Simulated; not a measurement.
## Stretching the linear Hf chain

Does stretching change the magnetism or the channel count of the linear Hf chain?

Calculated with an electronic-structure code; DFT PBEsol, plane waves, PAW; relaxation of a chain's period, in the first sound run; inputs show where later runs differ.

## 1. Starting point

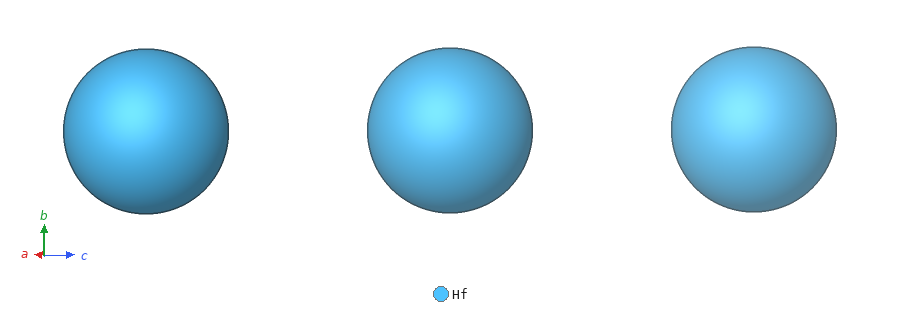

The starting structure, seen from the side, with the c axis across the page (hafnium blue). 1×1×2 cells are drawn. Some periodic images of atoms are drawn too.

The cell holds 1 atom: 1 Hf. Its edges and angles: a = 7.500 Å, b = 7.500 Å, c = 3.255 Å, α = 90.0°, β = 90.0°, γ = 90.0°. Vacuum lies along a and b. The structure's axis is c.

## 2. The relaxed wire

Band widths follow the bond lengths, so the chain is relaxed first. The atoms and the third cell vector are free; the box across stays fixed as vacuum. Moments are seeded so that a magnetic state can form if it lies lower. A Fermi-Dirac smearing is set since the result may be a metal. The pressure printed is a third of the stress's trace over the whole box, vacuum included; only the stress along the axis is relaxed.

The input, input.yaml:

```yaml
crystal:
  lattice:
    - [7.5, 0.0, 0.0]
    - [0.0, 7.5, 0.0]
    - [0.0, 0.0, 3.255]
  atoms:
    - { symbol: Hf, position: [0.5, 0.5, 0.0], spin: 1.0 }
magnetization:
  spin_polarized: true
kpoints:
  mp_grid: { grid: [1, 1, 25] }
scf:
  occupations: { method: fermi_dirac, width: 0.05 }
hamiltonian:
  xc: pbesol
relax:
  cell: { fix: [a, b, alpha, beta, gamma] }
  max_steps: 60
```

The run is started by

```sh
dft run input.yaml --threads 4 --pin off --max-ram 8192MiB --backend cpu --events-out ev --progress --plain --runs-dir out
```

Numbers of over 12 decimals in the logs are rounded to 6 here.

Log:

```text
Engine: dft, aarch64-unknown-linux-gnu
Pseudopotentials: kind: paw
Pseudopotential: Hf, paw, valence charge 26, recommended cutoff 420 eV (normal), Hf.paw
Functional definition: PBEsol
  exchange = pbesol_x
  correlation = pbesol_c
Crystal: 1 atoms, lattice volume = 183.094 Å³
Basis set: ecut = 420 eV, 3587 PW (Γ), exchange–correlation on 108×108×48 points (8 copies of the dense FFT grid, shifted against one another)
Bands: 18, of which v1, the nominal top of the filled ones, is band 13 counted from 1 (12 counted from 0)
Symmetry: 16 space group operations
Space group: P4/mmm (ITA 123), of the structure as read, at distance tolerance 5.7e-5 Å
Magnetic group: BNS 123.339 (UNI 999), of the structure as read, at distance tolerance 5.7e-5 Å
k-points: 13 of 25
Non-local potential: Hf, projectors of the file, l = 0: 3, l = 1: 2, l = 2: 2, l = 3: 3
PAW form: soft (Blöchl's): semilocal exchange-correlation on the pseudo side does not see the compensation charge
PAW frozen core: Hf, regenerated for the run's functional, and the local potential with it (the file was generated under x = pbe(κ = 0.804, μ = 0.219515), c = pbe(β = 0.066725))
PAW one-centre angular grid: Hf, 590 points (default); XC on 64 Gauss nodes
Initial density: superposition of atomic densities (neutral atoms: chi_scale 0, normalization atom)
Starting moments: Σ|m| = 1 μB on 1 of 1 site
Initial wavefunctions: pseudopotential atomic-orbital guess
Functional: x = pbesol(κ = 0.804, μ = 0.123457), c = pbesol(β = 0.046)
SCF iter   1: F=—  HF=-15592.723635 eV  |F-HF|=—  |Δ(HF+E_count)|=         —  Δρ=1.05e-2 (↑1.05e-2 ↓7.43e-3)  dr2=9.59e-1  dr2_m=1.14e-2  M=1.060 μB ∫|m|=1.060 μB  β_m=0.30  ethr=3.10e-3  ⟨swp⟩=4.9  Hψ=1966  notcnv=0
Mixer restart at iter 1: flushing history
preconditioner: auto → LDOS  [metal: Δε(μ)=0.041 eV  Ē_g=11.988 eV  σ=0.050 eV  W_gap=0.20  n_scr=22 (ndim 8)  ℏωp=11.6 eV  f_vac=0.642  D(μ)=4.85/eV (n_scr^D=30)]
spin=Collinear: LDOS preconditioning applied to the charge; magnetization (m = ρ↑ − ρ↓) channel mixes plain (no charge-response kernel on spin).
SCF iter   2: F=—  HF=-15592.669670 eV  |F-HF|=—  |Δ(HF+E_count)|=   5.40e-2  Δρ=6.93e-3 (↑6.93e-3 ↓5.15e-3)  dr2=4.70e-1  dr2_m=5.11e-3  M=1.097 μB ∫|m|=1.097 μB  β_m=0.59  ethr=3.10e-3  ⟨swp⟩=1.7  Hψ=705  notcnv=0
SCF iter   3: F=—  HF=-15592.596717 eV  |F-HF|=—  |Δ(HF+E_count)|=   7.30e-2  Δρ=2.54e-3 (↑2.54e-3 ↓2.50e-3)  dr2=3.00e-2  dr2_m=1.28e-3  M=1.210 μB ∫|m|=1.210 μB  β_m=0.79  ethr=1.81e-3  ⟨swp⟩=2.1  Hψ=668  notcnv=0
SCF iter   4: F=—  HF=-15592.660605 eV  |F-HF|=—  |Δ(HF+E_count)|=         —  Δρ=2.89e-3 (↑2.89e-3 ↓2.40e-3)  dr2=7.68e-3  dr2_m=9.58e-3  M=1.565 μB ∫|m|=1.565 μB  β_m=0.79  ethr=1.15e-4  ⟨swp⟩=2.2  Hψ=896  notcnv=0
Mixer restart at iter 4: flushing history
SCF iter   5: F=—  HF=-15592.681353 eV  |F-HF|=—  |Δ(HF+E_count)|=   2.07e-2  Δρ=3.30e-3 (↑3.23e-3 ↓3.30e-3)  dr2=7.06e-3  dr2_m=1.55e-2  M=1.918 μB ∫|m|=1.918 μB  β_m=0.90  ethr=2.95e-5  ⟨swp⟩=2.1  Hψ=939  notcnv=0
SCF iter   6: F=—  HF=-15592.712815 eV  |F-HF|=—  |Δ(HF+E_count)|=   3.15e-2  Δρ=3.88e-3 (↑3.88e-3 ↓3.78e-3)  dr2=1.22e-2  dr2_m=2.19e-2  M=2.319 μB ∫|m|=2.319 μB  β_m=0.33  ethr=2.72e-5  ⟨swp⟩=2.3  Hψ=978  notcnv=0
SCF iter   7: F=-15592.733847 eV  HF=-15592.731417 eV  |F-HF|=2.43e-3  |Δ(HF+E_count)|=   1.86e-2  Δρ=1.76e-3 (↑1.76e-3 ↓1.43e-3)  dr2=4.05e-3  dr2_m=3.69e-3  M=2.465 μB ∫|m|=2.465 μB  β_m=0.73  ethr=2.72e-5  ⟨swp⟩=2.0  Hψ=939  notcnv=0
SCF iter   8: F=-15592.738085 eV  HF=-15592.736578 eV  |F-HF|=1.51e-3  |Δ(HF+E_count)|=   5.16e-3  Δρ=9.08e-4 (↑9.08e-4 ↓8.69e-4)  dr2=9.20e-4  dr2_m=1.09e-3  M=2.477 μB ∫|m|=2.477 μB  β_m=0.84  ethr=1.56e-5  ⟨swp⟩=2.0  Hψ=907  notcnv=0
SCF iter   9: F=-15592.738471 eV  HF=-15592.738201 eV  |F-HF|=2.71e-4  |Δ(HF+E_count)|=   1.62e-3  Δρ=6.83e-4 (↑6.39e-4 ↓6.83e-4)  dr2=3.43e-4  dr2_m=6.36e-4  M=2.482 μB ∫|m|=2.482 μB  β_m=0.92  ethr=3.54e-6  ⟨swp⟩=2.0  Hψ=566  notcnv=0
SCF iter  10: F=-15592.738647 eV  HF=-15592.738604 eV  |F-HF|=4.31e-5  |Δ(HF+E_count)|=   4.03e-4  Δρ=1.34e-4 (↑1.34e-4 ↓1.34e-4)  dr2=1.06e-5  dr2_m=2.65e-5  M=2.490 μB ∫|m|=2.490 μB  β_m=0.96  ethr=1.32e-6  ⟨swp⟩=2.0  Hψ=835  notcnv=0
SCF iter  11: F=-15592.738654 eV  HF=-15592.738646 eV  |F-HF|=8.41e-6  |Δ(HF+E_count)|=   4.21e-5  Δρ=1.12e-4 (↑1.12e-4 ↓9.45e-5)  dr2=1.33e-5  dr2_m=1.51e-5  M=2.486 μB ∫|m|=2.486 μB  β_m=0.88  ethr=4.10e-8  ⟨swp⟩=2.0  Hψ=833  notcnv=0
SCF iter  12: F=-15592.738658 eV  HF=-15592.738654 eV  |F-HF|=4.38e-6  |Δ(HF+E_count)|=   8.19e-6  Δρ=6.10e-5 (↑6.10e-5 ↓5.47e-5)  dr2=2.42e-6  dr2_m=5.03e-6  M=2.486 μB ∫|m|=2.486 μB  β_m=0.87  ethr=4.10e-8  ⟨swp⟩=2.0  Hψ=566  notcnv=0
SCF iter  13: F=-15592.738660 eV  HF=-15592.738659 eV  |F-HF|=5.81e-7  |Δ(HF+E_count)|=   5.37e-6  Δρ=2.27e-5 (↑2.27e-5 ↓1.99e-5)  dr2=3.40e-7  dr2_m=6.81e-7  M=2.487 μB ∫|m|=2.487 μB  β_m=0.94  ethr=9.32e-9  ⟨swp⟩=2.0  Hψ=771  notcnv=0
SCF iter  14: F=-15592.738660 eV  HF=-15592.738660 eV  |F-HF|=1.05e-8  |Δ(HF+E_count)|=   8.14e-7  Δρ=3.21e-6 (↑3.21e-6 ↓2.93e-6)  dr2=4.53e-9  dr2_m=1.40e-8  M=2.487 μB ∫|m|=2.487 μB  β_m=0.97  ethr=1.31e-9  ⟨swp⟩=2.1  Hψ=832  notcnv=0
SCF iter  15: F=-15592.738660 eV  HF=-15592.738660 eV  |F-HF|=2.13e-10  |Δ(HF+E_count)|=   1.68e-8  Δρ=3.08e-7 (↑3.08e-7 ↓2.32e-7)  dr2=1.04e-10  dr2_m=8.62e-11  M=2.487 μB ∫|m|=2.487 μB  β_m=0.98  ethr=1.74e-11  ⟨swp⟩=2.0  Hψ=828  notcnv=0
SCF iter  16: F=-15592.738660 eV  HF=-15592.738660 eV  |F-HF|=1.46e-11  |Δ(HF+E_count)|=  3.04e-10  Δρ=4.59e-8 (↑4.08e-8 ↓4.59e-8)  dr2=5.65e-12  dr2_m=1.48e-12  M=2.487 μB ∫|m|=2.487 μB  ethr=1.00e-12  ⟨swp⟩=1.0  Hψ=1373  notcnv=0
at 1 of the mixer's solves, the last at iteration 6, it left a direction of its history that read negative out of its fit and stepped the other way along it
SCF 1 converged in 16 iterations: F = -15592.738660 eV  dr2 = 5.65e-12
  greatest PAW one-centre occupation: 0.999 electrons in one spin orbital (limit 2), on the Hf atom at site 0 (counted from 0), in its partial waves of l = 3
relax step   1: F+E_penalty+E_count = -15592.73866025 eV  Δ(F+E_penalty+E_count) = +0.000e0 eV  max|allowed force component| = 0.000e0 eV/Å  Δτ_max = 0.0000 Å  P = -1.347 GPa  Ω = 183.094 Å³  fix = [a, b, alpha, beta, gamma]  reactions: a -0.305, b -0.305 GPa  (16 SCF iters, dr2 threshold 1.00e-7 eV, accepted)
Crystal: 1 atoms, lattice volume = 174.168 Å³
Basis set: ecut = 420 eV, 3427 PW (Γ), exchange–correlation on 108×108×48 points (8 copies of the dense FFT grid, shifted against one another)
Initial density: handed on by an earlier stage of this run
[...]
relax step   3: F+E_penalty+E_count = -15593.16196704 eV  Δ(F+E_penalty+E_count) = -2.508e-1 eV  max|allowed force component| = 0.000e0 eV/Å  Δτ_max = 0.0000 Å  P = -1.737 GPa  Ω = 165.242 Å³  energy of the carried Pulay correction = +6.273e-4 eV  fix = [a, b, alpha, beta, gamma]  reactions: a -0.345, b -0.345 GPa  (15 SCF iters, dr2 threshold 1.00e-7 eV, accepted)
[...]
relax step   4: F+E_penalty+E_count = -15593.39422910 eV  Δ(F+E_penalty+E_count) = -2.323e-1 eV  max|allowed force component| = 0.000e0 eV/Å  Δτ_max = 0.0000 Å  P = -1.411 GPa  Ω = 156.316 Å³  energy of the carried Pulay correction = +9.577e-4 eV  fix = [a, b, alpha, beta, gamma]  reactions: a -0.351, b -0.351 GPa  (12 SCF iters, dr2 threshold 1.00e-7 eV, accepted)
[...]
relax step   5: F+E_penalty+E_count = -15593.52587152 eV  Δ(F+E_penalty+E_count) = -1.316e-1 eV  max|allowed force component| = 0.000e0 eV/Å  Δτ_max = 0.0000 Å  P = -0.669 GPa  Ω = 147.390 Å³  energy of the carried Pulay correction = +1.301e-3 eV  fix = [a, b, alpha, beta, gamma]  reactions: a -0.381, b -0.381 GPa  (28 SCF iters, dr2 threshold 1.00e-7 eV, accepted)
[...]
relax step   6: F+E_penalty+E_count = -15593.53974572 eV  Δ(F+E_penalty+E_count) = -1.387e-2 eV  max|allowed force component| = 0.000e0 eV/Å  Δτ_max = 0.0000 Å  P = -0.082 GPa  Ω = 142.537 Å³  energy of the carried Pulay correction = +1.493e-3 eV  fix = [a, b, alpha, beta, gamma]  reactions: a -0.391, b -0.391 GPa  (11 SCF iters, dr2 threshold 1.00e-7 eV, accepted)
[...]
relax step   7: F+E_penalty+E_count = -15593.54152837 eV  Δ(F+E_penalty+E_count) = -1.783e-3 eV  max|allowed force component| = 0.000e0 eV/Å  Δτ_max = 0.0000 Å  P = -0.288 GPa  Ω = 143.914 Å³  energy of the carried Pulay correction = +1.438e-3 eV  fix = [a, b, alpha, beta, gamma]  reactions: a -0.386, b -0.386 GPa  (12 SCF iters, dr2 threshold 1.00e-7 eV, accepted)
[...]
relax step   8: F+E_penalty+E_count = -15593.54160067 eV  Δ(F+E_penalty+E_count) = -7.230e-5 eV  max|allowed force component| = 0.000e0 eV/Å  Δτ_max = 0.0000 Å  P = -0.258 GPa  Ω = 143.698 Å³  energy of the carried Pulay correction = +1.447e-3 eV  fix = [a, b, alpha, beta, gamma]  reactions: a -0.387, b -0.387 GPa  (10 SCF iters, dr2 threshold 2.18e-8 eV, accepted)
Basis set: ecut = 420 eV, 2817 PW (Γ), exchange–correlation on 108×108×36 points (8 copies of the dense FFT grid, shifted against one another)
Initial wavefunctions: pseudopotential atomic-orbital guess (no wavefunctions were taken with the density)
iter 1 solved again at ethr=4.64e-8 eV; its pass at ethr=3.10e-3 eV (dr2=1.21e-5 eV) is discarded
SCF iter   1: F=—  HF=-15593.540727 eV  |F-HF|=—  |Δ(HF+E_count)|=         —  Δρ=3.31e-5 (↑3.27e-5 ↓3.31e-5)  dr2=9.22e-7  dr2_m=1.27e-9  M=0.150 μB ∫|m|=0.150 μB  β_m=0.65  ethr=4.64e-8  ⟨swp⟩=3.8  Hψ=3570  notcnv=0
preconditioner: auto → LDOS  [metal: Δε(μ)=0.081 eV  Ē_g=12.069 eV  σ=0.050 eV  W_gap=0.38  n_scr=20 (ndim 8)  ℏωp=13.1 eV  f_vac=0.663  D(μ)=2.43/eV (n_scr^D=12)]
spin=Collinear: LDOS preconditioning applied to the charge; magnetization (m = ρ↑ − ρ↓) channel mixes plain (no charge-response kernel on spin).
SCF iter   2: F=—  HF=-15593.540727 eV  |F-HF|=—  |Δ(HF+E_count)|=   1.40e-7  Δρ=1.95e-5 (↑1.95e-5 ↓1.90e-5)  dr2=1.19e-6  dr2_m=2.26e-9  M=0.150 μB ∫|m|=0.150 μB  β_m=0.38  ethr=3.55e-9  ⟨swp⟩=2.5  Hψ=823  notcnv=0
SCF iter   3: F=—  HF=-15593.540726 eV  |F-HF|=—  |Δ(HF+E_count)|=   1.22e-6  Δρ=1.14e-5 (↑1.14e-5 ↓1.14e-5)  dr2=1.51e-7  dr2_m=6.12e-10  M=0.150 μB ∫|m|=0.150 μB  β_m=0.53  ethr=3.55e-9  ⟨swp⟩=2.0  Hψ=809  notcnv=0
SCF iter   4: F=—  HF=-15593.540726 eV  |F-HF|=—  |Δ(HF+E_count)|=   2.31e-7  Δρ=2.11e-6 (↑2.11e-6 ↓1.88e-6)  dr2=4.96e-9  dr2_m=3.33e-10  M=0.150 μB ∫|m|=0.150 μB  β_m=0.76  ethr=5.81e-10  ⟨swp⟩=2.3  Hψ=791  notcnv=0
SCF iter   5: F=—  HF=-15593.540726 eV  |F-HF|=—  |Δ(HF+E_count)|=   1.14e-8  Δρ=4.19e-7 (↑4.19e-7 ↓3.09e-7)  dr2=3.93e-10  dr2_m=1.03e-10  M=0.150 μB ∫|m|=0.150 μB  β_m=0.71  ethr=1.91e-11  ⟨swp⟩=2.3  Hψ=645  notcnv=0
SCF iter   6: F=—  HF=-15593.540726 eV  |F-HF|=—  |Δ(HF+E_count)|=  4.11e-10  Δρ=2.39e-7 (↑2.39e-7 ↓2.29e-7)  dr2=6.72e-11  dr2_m=6.20e-11  M=0.150 μB ∫|m|=0.150 μB  β_m=0.86  ethr=1.51e-12  ⟨swp⟩=2.3  Hψ=616  notcnv=0
SCF iter   7: F=—  HF=-15593.540726 eV  |F-HF|=—  |Δ(HF+E_count)|=  1.64e-10  Δρ=1.33e-7 (↑1.33e-7 ↓8.94e-8)  dr2=1.62e-11  dr2_m=1.35e-11  M=0.150 μB ∫|m|=0.150 μB  β_m=0.93  ethr=1.00e-12  ⟨swp⟩=2.0  Hψ=652  notcnv=0
SCF iter   8: F=-15593.540726 eV  HF=-15593.540726 eV  |F-HF|=3.64e-12  |Δ(HF+E_count)|=  1.27e-10  Δρ=4.11e-8 (↑4.11e-8 ↓2.53e-8)  dr2=8.33e-12  dr2_m=7.43e-13  M=0.150 μB ∫|m|=0.151 μB  ethr=1.00e-12  ⟨swp⟩=6.0  Hψ=2040  notcnv=0
SCF 9 converged in 8 iterations: F = -15593.540726 eV  dr2 = 8.33e-12
relax step   9: F+E_penalty+E_count = -15593.54072612 eV  Δ(F+E_penalty+E_count) = +8.745e-4 eV  max|allowed force component| = 0.000e0 eV/Å  Δτ_max = 0.0000 Å  P = -0.260 GPa  Ω = 143.698 Å³  fix = [a, b, alpha, beta, gamma]  reactions: a -0.389, b -0.389 GPa  stress off target by 3.19e-3 GPa on what of the cell is left free  SCF on the basis re-selected at this cell (its energy is not comparable with the rows above)  (8 SCF iters)
basis re-selected at this cell: Δ(F+E_penalty+E_count) = +8.745e-4 eV, ΔP = -0.002 GPa vs the last step (what re-selecting the basis moved, of the pressure what is left beyond the Pulay correction that the steps carried, after the strain that the cell walked since its last selection, with what the two solves' SCF thresholds leave and, on support functions, any second-order correction that the steps lacked; it is no measure of the basis error at this ecutwfc). The dense FFT grid was sized anew with the basis: this SCF ran on 54×54×18 points, the steps before it on 54×54×24, so part of this shift can come from that change (see relax.cell in the input reference). [rest of the remark cut]
SCF converged after 8 iterations
Magnetization: 0.1504 μB (13.0752 up, 12.9248 down)
Absolute magnetization: 0.1515 μB (∫|ρ↑−ρ↓|, with the PAW one-centre terms)
Spin contamination: 0.0007 ħ² per cell (⟨S²⟩ above its minimum at these occupations)
Per-site moments (μB) at R_I (Å): [(0.058582, 1.053786)]
Free energy (F): -15593.540726 eV
Harris-Foulkes:  -15593.540726 eV  (|F-HF|=3.64e-12)
Internal energy: -15593.519415 eV  (E = F + TS)
E sigma→0 (E₀):  -15593.530071 eV
Entropy (-TS):   -0.021311 eV (-21.311 meV/atom)
Fermi energy:    0.348076 eV
--- Per-component energies (eV) ---
  E_band       = -482.922347
  E_kinetic    = 427.107306
  E_local      = -11870.549906  (includes V_loc(G=0)·N_el)
  E_nonlocal   = -1238.733063
  E_hartree    = 5521.924094
  E_xc         = -295.377626
  E_vxc        = -262.782650  (∫ρ·V_xc dr)
  E_paw        = -6807.523806  (= ΣΔE_a)
  E_vpaw       = 1418.188151  (= ΣTr[D̂ρ^β])
  E_aug_tail   = -0.000001  (compensation charges beyond the density's cutoff)
  E_ewald      = -1331.617505
  E_core_change = 1.251092  (= ΣΔE_core)
  E_smearing   = -0.021311  (= −TS)
  E_closure    = 0.000000  (closes the sum)
  Σ components = -15593.540726   (vs F -15593.540726, Δ=0.00e0)
--- Forces (eV/Å), atoms counted from 1 ---
  atom   1  Hf     0.00000000     0.00000000     0.00000000
  max |Σ_I F_I| component: 1.01e-28 eV/Å
--- Stress (GPa, compression-positive) ---
       -0.388525       0.000000       0.000000
        0.000000      -0.388525       0.000000
        0.000000       0.000000      -0.003194
  P = ⅓ Tr σ = -0.2601 GPa (-2.601 kbar)
--- Relaxed structure (8 steps of the walk, 8 accepted, 1 SCFs on fresh bases) ---
  F+E_penalty+E_count = -15593.54072612 eV   max|allowed force component| = 0.000e0 eV/Å   (the final SCF, on the basis selected at the relaxed cell)
  cell:  # Å, volume = 143.6980 Å³
    - [7.5, 0.0, 0.0]
    - [0.0, 7.5, 0.0]
    - [0.0, 0.0, 2.554632]
  atoms:
    - { symbol: Hf, position: [0.5, 0.5, 0.0] }
```

Elapsed: 21 s, on 4 threads of Arm Neoverse V2, shared host; peak memory 0.47 GiB.

Step by step:

| step | energy less that of the first step (eV) | largest force component (eV/Å) | pressure (GPa) | volume (Å³) |
| --- | --- | --- | --- | --- |
| 1 | 0.0000 | 0.0000 | -1.35 | 183.09 |
| 2 | -0.1725 | 0.0000 | -1.09 | 174.17 |
| 3 | -0.4233 | 0.0000 | -1.74 | 165.24 |
| 4 | -0.6556 | 0.0000 | -1.41 | 156.32 |
| 5 | -0.7872 | 0.0000 | -0.67 | 147.39 |
| 6 | -0.8011 | 0.0000 | -0.08 | 142.54 |
| 7 | -0.8029 | 0.0000 | -0.29 | 143.91 |
| 8 | -0.8029 | 0.0000 | -0.26 | 143.70 |
| 9* | -0.8021 | 0.0000 | -0.26 | 143.70 |

Relaxation steps marked * repeat the geometry before them on a plane-wave basis chosen anew for their cell, so energy and pressure can jump there.

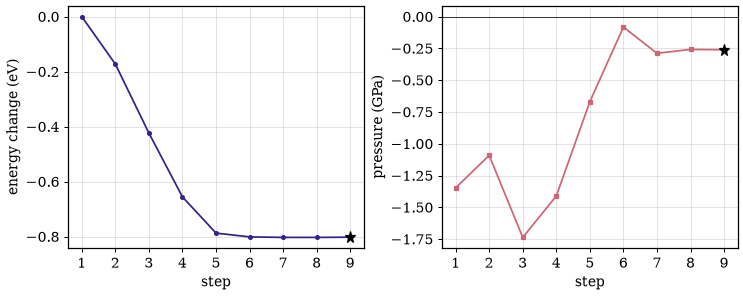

Energy and pressure along the relaxation. Stars mark steps on a basis chosen anew.

| cell as run | before | after | change |
| --- | --- | --- | --- |
| c (Å) | 3.255 | 2.555 | -21.5 % |

Final coordinates:

```xyz
1
Lattice="7.5000 0.0000 0.0000 0.0000 7.5000 0.0000 0.0000 0.0000 2.5546" Properties=species:S:1:pos:R:3
Hf    3.7500    3.7500    0.0000
```

Numbers from this step:

```
energy at zero smearing    : -15593.5301 eV
total moment               : 0.1504 μB
absolute moment            : 0.1515 μB
cell length along the wire : 2.555 Å
```

The cell's length comes to 2.555 Å with an absolute moment of 0.15 μB a cell. That is -22 % against the start, more than a small adjustment.

The cell shrank by 21.5 % in its periodic edges.

(Part 1 of 3 ends here.)

[Logs are printed without paths, hosts, clocks, repeated set-up lines and the standing remarks that a program may print on its own settings, such as how far it seeks lower states.]

[Hosts, paths, dates, database ids (printed as entryN), source tags and the programs' standing remarks are cut or masked in the printed files.]
